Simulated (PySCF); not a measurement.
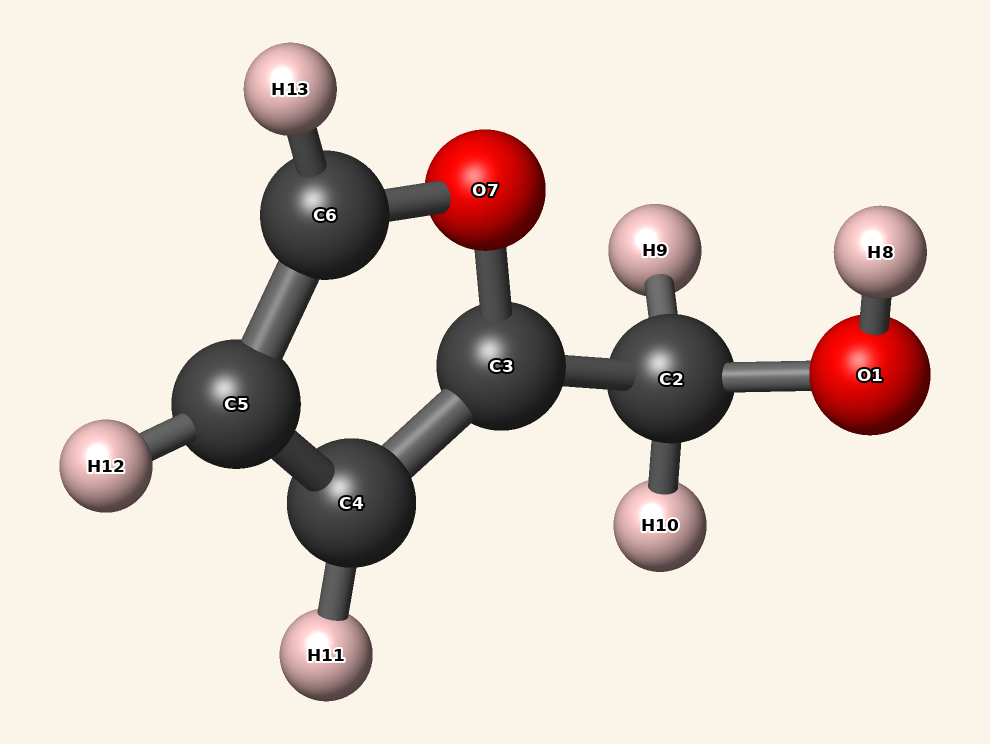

The thickness of each stick grows with its Mayer bond order. Computed geometry: GFN2-xTB optimisation. No frequency run is at hand to confirm it as a minimum. Level of theory: PBE0/pcSseg-1 (PySCF 2.14.0).

List the Mayer bond orders of O1–C2, O1–H8, C2–C3, C2–H9, C2–H10, C3–C4, C3–O7, C4–C5, C4–H11, C5–C6, C5–H12, C6–O7, C6–H13.

```tsv
bond	Mayer order	length (Å)
O1–C2	0.97	1.410
O1–H8	0.95	0.964
C2–C3	1.02	1.496
C2–H9	0.93	1.102
C2–H10	0.95	1.091
C3–C4	1.56	1.363
C3–O7	1.04	1.354
C4–C5	1.26	1.417
C4–H11	1.00	1.070
C5–C6	1.61	1.358
C5–H12	0.99	1.070
C6–O7	1.08	1.344
C6–H13	0.99	1.072
```

Timing: the PBE0/pcSseg-1 NMR shielding run behind this (13 atoms in its input) needed 11 s on one thread (processor not recorded).
